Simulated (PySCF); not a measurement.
## A study: Nido-2-CB5H9 (Me for H, site d on B) (C₂H₁₁B₅)

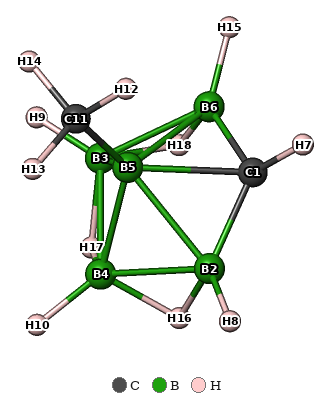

The molecule, with its atoms numbered as below. No frequency check shows the geometry to be a minimum.

Cartesian coordinates (Å):

```
C1       0.4550   -1.3982   -0.0392
B2       0.5947   -0.6152   -1.3235
B3       0.6932    1.0675    0.9643
B4       0.6928    1.1198   -0.9052
B5      -0.4412    0.1346    0.0037
B6       0.5988   -0.6878    1.2868
H7       0.0158   -2.3884   -0.0665
H8       0.3590   -1.0141   -2.4010
H9       0.4401    1.9227    1.7278
H10      0.4361    2.0175   -1.6178
C11     -2.0490    0.1880    0.0069
H12     -2.4933   -0.8058    0.0105
H13     -2.4455    0.7023   -0.8670
H14     -2.4417    0.7071    0.8797
H15      0.3632   -1.1460    2.3405
H16      1.5812    0.3232   -1.3868
H17      1.4743    1.6051    0.0444
H18      1.5826    0.2425    1.3994
```

### 1. Bonding charge

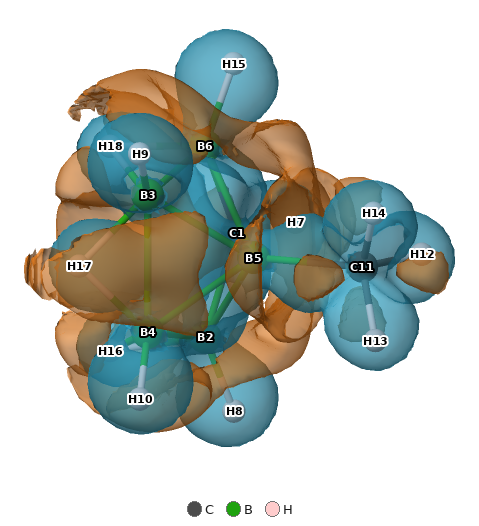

Deformation density (molecule less spherical, spin-averaged free atoms at the same positions), surfaces at ±0.04 e/Å³; light blue: gain, orange: loss.

Method: PBE0/6-31+G*; geometry: GFN2-xTB; program: PySCF.

Q: How much density has each bond gained at its critical point, relative to the free atoms?

A: The five largest and four smallest: C1–H7: +0.64 e/Å³ at the bond critical point (bond length 1.08 Å). C11–H12: +0.61 e/Å³ at the bond critical point (bond length 1.09 Å). C11–H13: +0.61 e/Å³ at the bond critical point (bond length 1.09 Å). C11–H14: +0.61 e/Å³ at the bond critical point (bond length 1.09 Å). B6–H15: +0.47 e/Å³ at the bond critical point (bond length 1.17 Å). B4–H16 and B3–H18: +0.14 e/Å³ at the bond critical point (bond length 1.29 Å). B3–H17 and B4–H17: +0.06 e/Å³ at the bond critical point (bond length 1.32 Å); up to 0.6 Å beside the axis the gain reaches +0.24 e/Å³. B6–H18 and B2–H16: +0.05 e/Å³ at the bond critical point (bond length 1.36 Å); up to 0.6 Å beside the axis the gain reaches +0.23 e/Å³. C1–B5: +0.02 e/Å³ at the bond critical point (bond length 1.78 Å); up to 0.6 Å beside the axis the gain reaches +0.23 e/Å³. In all, 3.6 electrons gather in the regions of gain relative to the promolecule. A small or negative value marks a very polar bond, one between electron-rich atoms, whose free-atom densities already overlap strongly, a long bond to a heavier atom, or a closed-shell contact such as a hydrogen bond.

Q: Where do the Hirshfeld charges lie?

A: The highest Hirshfeld charge is on H7 (+0.07 e), the lowest on C11 (−0.17 e).

### 2. Bond critical points

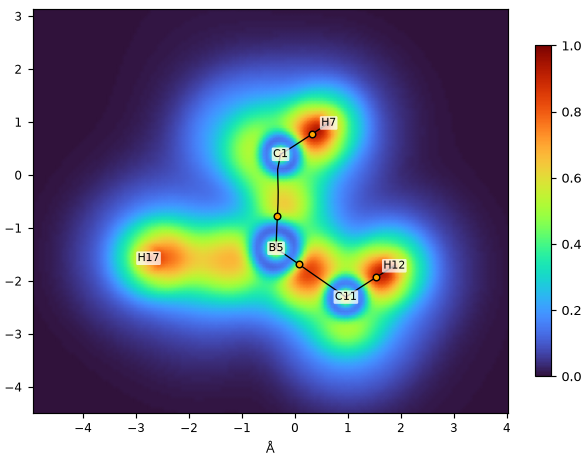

Localised orbital locator (LOL) in the plane of C1, B5, H7, C11, H12 and H17, with bond paths and bond critical points (dots).

Q: What values does LOL take at the bond critical points in this plane?

A: C1–H7: about 0.90; C11–H12: about 0.88; B5–C11: about 0.55; C1–B5: about 0.47. Values above 0.5 mark slow, localised electrons, as in shared pairs; low values at a critical point mark a polar or closed-shell contact whose critical point lies between the shells.

Q: Where along B5–C11 does the critical point lie?

A: 0.53 Å from B5 and 1.08 Å from C11.

### 3. Electrostatic potential

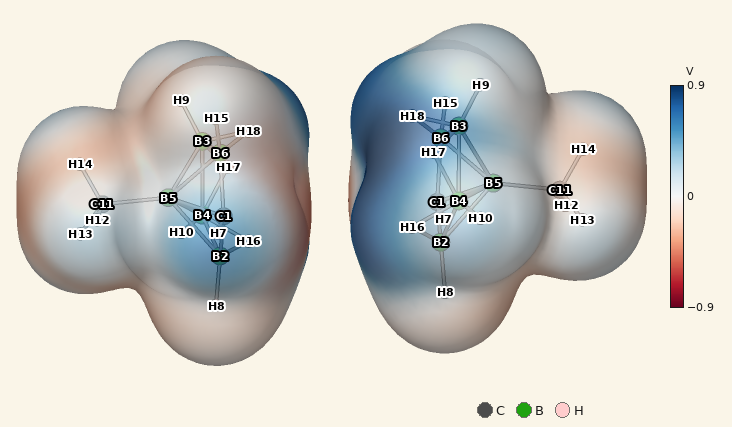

Electrostatic potential on the surface of electron density 0.001 a.u. (back view left, front view right).

Q: Where are the extremes of the potential on the surface?

A: Highest: 0.89 V, 1.6 Å from H17. Further maxima include 0.65 V, 1.3 Å from H7; 0.27 V, 1.4 Å from H12. Lowest: −0.51 V, 2.0 Å from C1. Further minima include −0.34 V, near H13 (1.83 Å), H14 (1.84 Å), H12 (1.96 Å) and C11 (1.99 Å); −0.29 V, 1.6 Å from H15, and at like points elsewhere. The surface is sampled at points, so like sites can differ by a few per cent and only the strongest of them is named.

### 4. Removing or adding an electron

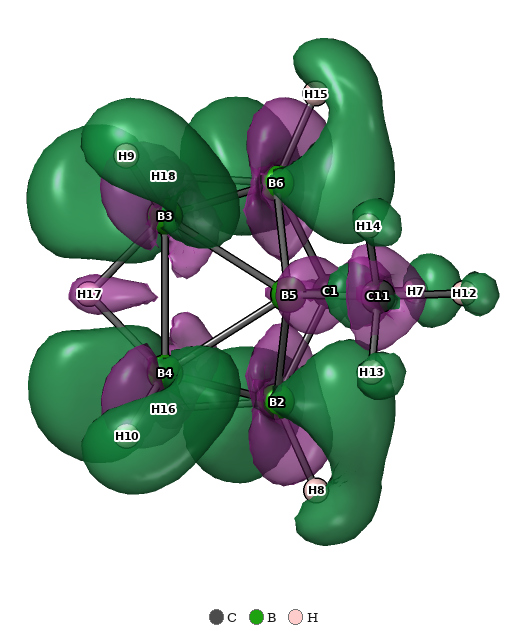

Fukui function f⁺ = ρ(N+1) − ρ(N) at fixed geometry, surfaces at ±0.015 e/Å³ (green positive, purple negative).

Method: PBE/6-311G**; geometry: GFN2-xTB; program: PySCF.

Q: Which atoms respond most to the addition of an electron?

A: f⁺ (Hirshfeld-condensed) is largest on B2 and B6 (0.11 each), B3 and B4 (0.10 each) and H9 (0.07); the vertical electron affinity is −0.94 eV (the stability of the anion's solution wasn't checked; negative, but this basis has no diffuse functions, so it doesn't show that the anion is unbound). Condensed values hint at sites of nucleophilic attack but needn't mark the atom that reacts. Shares this close don't rank the sites. Orbital relaxation makes it negative in places (0.21 e in all).

Of two timed runs behind this (inputs of 18 atoms), the shorter needed 54 s of wall time and the longer 9.6 min, on one thread of Intel Xeon at 2.5 GHz (Skylake/Cascade Lake). The hosts were shared, so the times are rough.
